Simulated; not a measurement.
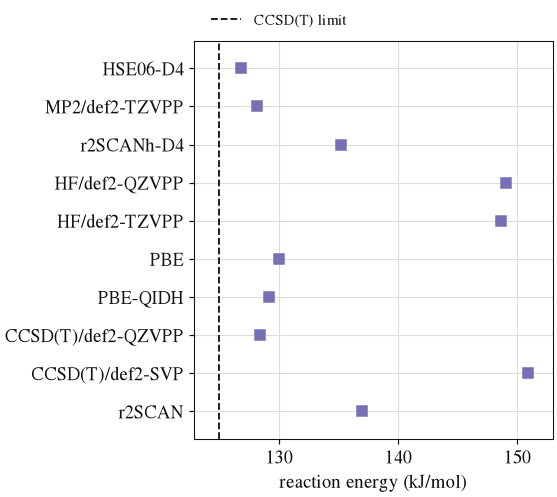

Electronic reaction energy of BIF₂ (FB(F)I) + CH₄ (C) → CH₃BFI (CB(F)I) + HF (F) (SMILES in brackets) at several levels (functionals in def2-TZVPP unless a basis is named), isolated molecules at PBE0-D4 triple-zeta geometries, minima by their frequencies, no zero-point or thermal terms. The line is frozen-core CCSD(T) at the basis limit (MP2 extrapolated from triple and quadruple zeta, plus CCSD(T) less MP2 in a smaller set). PBE-QIDH holds a correlation term that converges slowly with the basis, so part of the distance to the limit is basis error. No dispersion term is added to PBE, PBE-QIDH and r2SCAN. The distance of MP2/def2-TZVPP, CCSD(T)/def2-QZVPP and CCSD(T)/def2-SVP to the limit includes basis error. Core potentials past Kr. The limit lies 6.2 kJ/mol from CCSD(T)/def2-TZVPP, so the line itself is uncertain by a part of that.

Q: Which level comes closest to the line (CCSD(T) limit), and which misses most?

A: Closest HSE06-D4 (126.8 kJ/mol), against 125.0 kJ/mol; farthest CCSD(T)/def2-SVP (150.9 kJ/mol).

Q: Give the values.

A:
| level | kJ/mol | less CCSD(T) limit |
| --- | --- | --- |
| HSE06-D4 | 126.8 | 1.9 |
| MP2/def2-TZVPP | 128.2 | 3.2 |
| r2SCANh-D4 | 135.2 | 10.3 |
| HF/def2-QZVPP | 149.1 | 24.1 |
| HF/def2-TZVPP | 148.6 | 23.7 |
| PBE | 130.0 | 5.1 |
| PBE-QIDH | 129.1 | 4.2 |
| CCSD(T)/def2-QZVPP | 128.4 | 3.4 |
| CCSD(T)/def2-SVP | 150.9 | 25.9 |
| r2SCAN | 137.0 | 12.0 |
| CCSD(T) limit | 125.0 | 0.0 |

Caveats: outer-core shells are correlated without core-valence functions, which makes the correlated values less sure; spin-orbit coupling is left out, and with I it can shift these values.
